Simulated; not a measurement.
Input

```
crystal:
  lattice:
    - [3.11, 0.0, 0.0]
    - [0.0, 4.98, 0.0]
    - [0.0, 0.0, 5.8636858721]
  atoms:
    - { symbol: Zn, position: [0.0, -0.0071939719, -0.0053019814] }
    - { symbol: O, position: [0.0, 0.3871939719, -0.0085559734] }
    - { symbol: Zn, position: [0.5, 0.4928060281, 0.1719686481] }
    - { symbol: O, position: [0.5, 0.8871939719, 0.1752226401] }
    - { symbol: Zn, position: [0.5, -0.0071939719, 0.4946980186] }
    - { symbol: O, position: [0.5, 0.3871939719, 0.4914440266] }
    - { symbol: Zn, position: [0.0, 0.4928060281, 0.6719686481] }
    - { symbol: O, position: [0.0, 0.8871939719, 0.6752226401] }
scf:
  occupations: { method: fixed }
  n_extra_bands: 4
output:
  eigenvalues: true
  write_density: true
  write_potential: true
  elf: true
  volumetric_format: npy
kpoints:
  mp_grid: { grid: [4, 3, 3] }
hamiltonian:
  xc: hse06
```

Launched as:

```sh
dft run input.yaml --threads 4 --pin off --max-ram 11264MiB --backend cpu --events-out ev --progress --plain --runs-dir out
```

Below, planes, directions and counts refer to the conventional cell (a = 3.11 Å, b = 5.86 Å, c = 4.98 Å, α = 90.00°, β = 90.00°, γ = 90.00°).

Space group Cmc2₁; a generated structure, not necessarily the stable one.

All numbers below come from DFT HSE06, scalar-relativistic, plane waves, PAW.

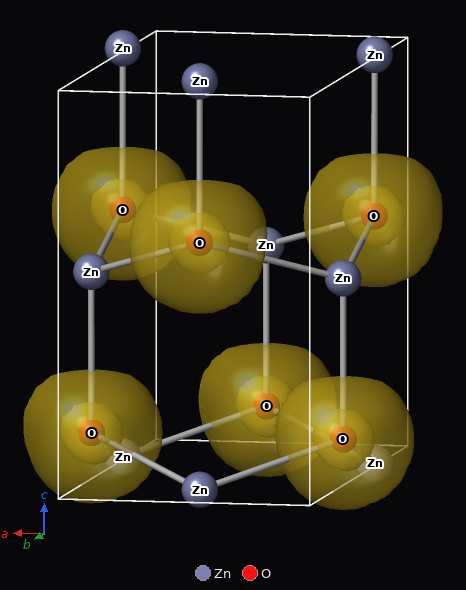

ZnO. Isosurface of the ELF at 0.7 (yellow), seen at an oblique angle. Core shells and regions of very low density are left out. Sticks mark near contacts.

Question: What do the ELF domains correspond to?

Answer: The surface consists of four regions wrapped around O (the valence shell of each), counted in one cell of 8 atoms. Any copies at cell faces, edges or corners count once.

Values along the shortest contacts:
Zn–O (1.95 Å): the ELF peaks at about 0.85 in the valence shell of O, 0.6 Å from its nucleus, and is about 0.25 at the midpoint (no shared electron pair shows on this line).

Timing: the HSE06 single point behind this (8 atoms in its input) took 16 s of wall time on 4 threads of Arm Neoverse V2, with a peak memory of 1.3 GiB. The host was shared, so the time is rough. The program was a development build.
